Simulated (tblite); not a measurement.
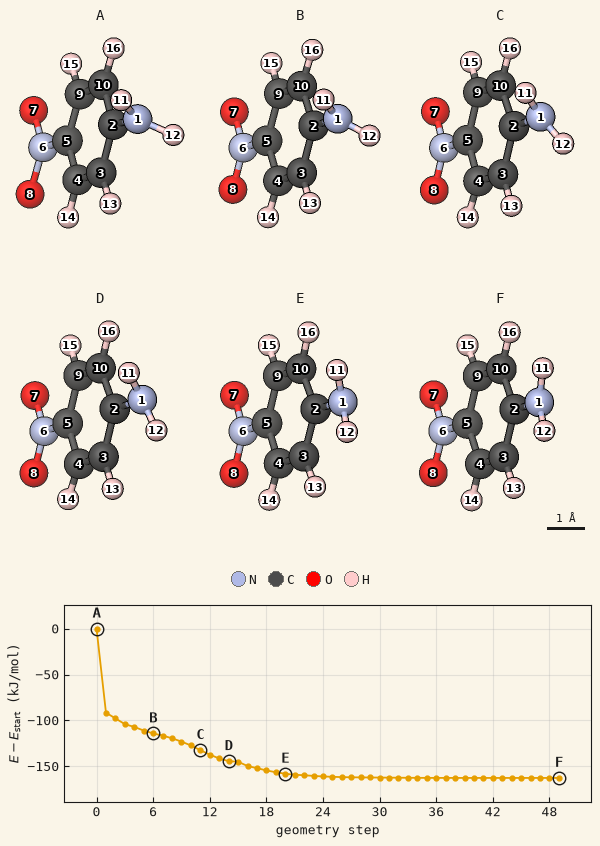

Frames of a relaxation of C6H6N2O2, marked on the history of the run. A ball-and-stick model, seen from a free direction.

The calculation used tblite 0.8.0, GFN2-xTB geometry optimisation, gas phase. 

What happens along the run?

Answer. Over 49 geometry steps the energy falls by 162.7 kJ/mol. The largest move after the best rigid fit is that of H12, 0.96 Å. By element the largest moves are H 0.96 Å, O 0.21 Å, N 0.10 Å, C 0.09 Å. Some distances before and after: N6–O8 1.395 → 1.218 Å, N1–C2 1.429 → 1.357 Å, N1–H12 1.070 → 1.004 Å, N6–O7 1.268 → 1.218 Å. Among the angles between lasting bonds that change: O7–N6–O8 119.3° → 124.1°, C5–C9–C10 123.1° → 119.8°, C9–C10–H16 123.3° → 120.2°. Among other motions, torsion angles change about N1–C2 by about 65°. The run took 0.34 s on 1 thread of Arm Neoverse V1, on a shared host. From step 0 to 6: O8 moves most (0.19 Å), energy −114.2 kJ/mol. From step 6 to 11: H12 moves most (0.29 Å), energy −18.2 kJ/mol. From step 11 to 14: H12 moves most (0.22 Å), energy −12.0 kJ/mol. From step 14 to 20: H12 moves most (0.30 Å), energy −13.7 kJ/mol. From step 20 to 49: H11 moves most (0.18 Å), energy −4.55 kJ/mol.

```tsv
step	E − E(0), kJ/mol
0	0.00
1	-91.57
2	-97.79
3	-104.06
4	-107.14
5	-111.02
6	-114.22
7	-116.50
8	-119.48
9	-123.09
10	-127.28
12	-137.28
14	-144.44
16	-149.70
18	-154.50
20	-158.14
22	-159.77
24	-161.09
26	-161.79
28	-162.11
31	-162.37
33	-162.51
35	-162.61
37	-162.65
39	-162.67
41	-162.67
43	-162.68
45	-162.68
47	-162.69
49	-162.69
```
